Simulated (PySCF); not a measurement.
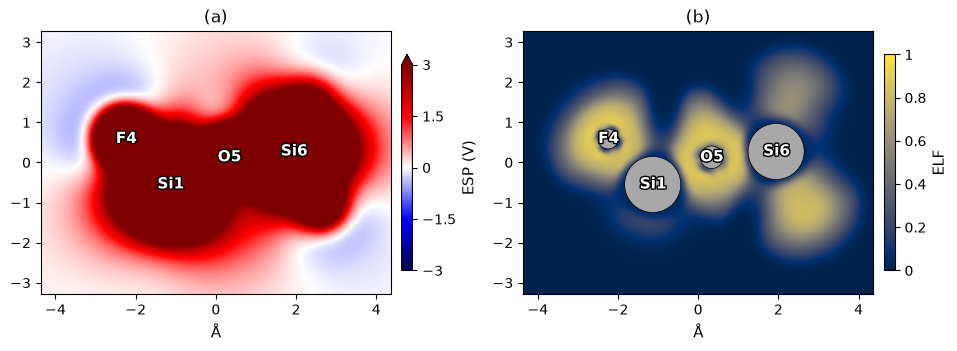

The picture shows: F$_{6}$OSi$_{2}$ ((F3Si)2O). (a) electrostatic potential; (b) electron localisation function on the plane of atoms Si1, O5 and Si6. Grey discs cover the atomic cores in the ELF map.

Geometry: PBE0-D3(BJ)/def2-SVP.

These are results of PBE0/pcSseg-1, SCF density, gas phase, non-relativistic in PySCF 2.14.0, not measurements.

```yaml
atoms:
  - { symbol: Si, position_ang: [1.0072, -1.2338, 0.2227] }
  - { symbol: F, position_ang: [1.8973, -0.7985, 1.4657] }
  - { symbol: F, position_ang: [1.9181, -1.2579, -1.0796] }
  - { symbol: F, position_ang: [0.4383, -2.6942, 0.4795] }
  - { symbol: O, position_ang: [-0.2199, -0.1995, 0.0250] }
  - { symbol: Si, position_ang: [-1.0226, 1.1817, -0.2229] }
  - { symbol: F, position_ang: [-0.1294, 2.4241, 0.2091] }
  - { symbol: F, position_ang: [-1.3977, 1.3269, -1.7601] }
  - { symbol: F, position_ang: [-2.3587, 1.1819, 0.6351] }
```

Question: Interpret the plot.

Answer: The section cuts through Si, F and O sites.
Si–F (1.59 Å): the ELF peaks at about 0.85 in the valence shell of F, 0.6 Å from its nucleus, and is about 0.50 at the midpoint.
Si–O (1.62 Å): the ELF peaks at about 0.85 between the atoms: a short, strongly polar bond.
The ELF also peaks beside F7, F4 and O5, away from the bonds: lone-pair regions.
Outside the dense part of the molecule the potential is most negative (−0.4 V) near F4.

Time and hardware: the PBE0/pcSseg-1 NMR shielding run behind this (9 atoms in its input) took 30 s of wall time on one thread of Arm Neoverse V1, with a peak memory of 0.99 GiB. The host was shared, so the time is rough.
